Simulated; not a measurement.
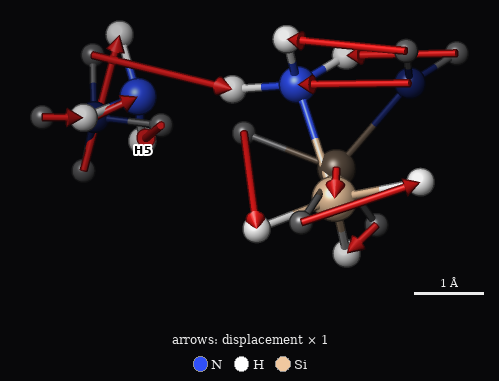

This is a relaxation of SiN2H9 (charge +1). The starting structure is drawn faded, the final one solid; red arrows show the displacements, at their true length. The two geometries are superimposed by the best rigid fit.

The picture is a ball-and-stick view, seen at a tilt.

Level of theory: RKS PBE0-D4/def2-TZVP. Settings: force threshold 0.005 eV/Å; at most 200 steps.

Q: Which element moves most?

A: Hydrogen: up to 2.51 Å, against 1.82 Å for nitrogen.

Q: What happened in the run?

A: An H atom moves most after the best rigid fit: 2.51 Å. By element the largest moves are H 2.51 Å, N 1.82 Å, Si 0.53 Å. Among the contacts that change: H–N 5.394 → 1.109 Å, H–N 1.036 → 1.614 Å, N–Si 1.706 → 1.850 Å, H–Si 1.577 → 1.474 Å. New bonds form, among them: H–N (5.39 → 1.11 Å). Bonds break, among them: H–N (1.04 → 1.61 Å). Bond angles that change, for instance: H–Si–H 101.6° → 114.2°, Si–N–H 123.6° → 111.8°, Si–N–H 123.2° → 111.8°. The energy falls by 0.756 eV in 90 accepted moves (101 points after the start). Largest force component: 0.75 eV/Å at the start, 0.0026 eV/Å at the end. The line search rejected the trial steps at points 2, 21, 22, 26, 46, 58, 68, 76 and more of the run, counted from 0. The forces were under the threshold at step 49 (counted from 0), but the run went on from there.

Cost: the PBE0-D4/def2-TZVP relaxation behind this (12 atoms in its input) took 1.9 min on 4 threads of AMD EPYC 7B13. Launch command: `dft run in.yaml --threads 4 --pin off --events-out ev --progress --plain --max-ram 9574MiB`. The host was shared with other jobs. The program was a development build.
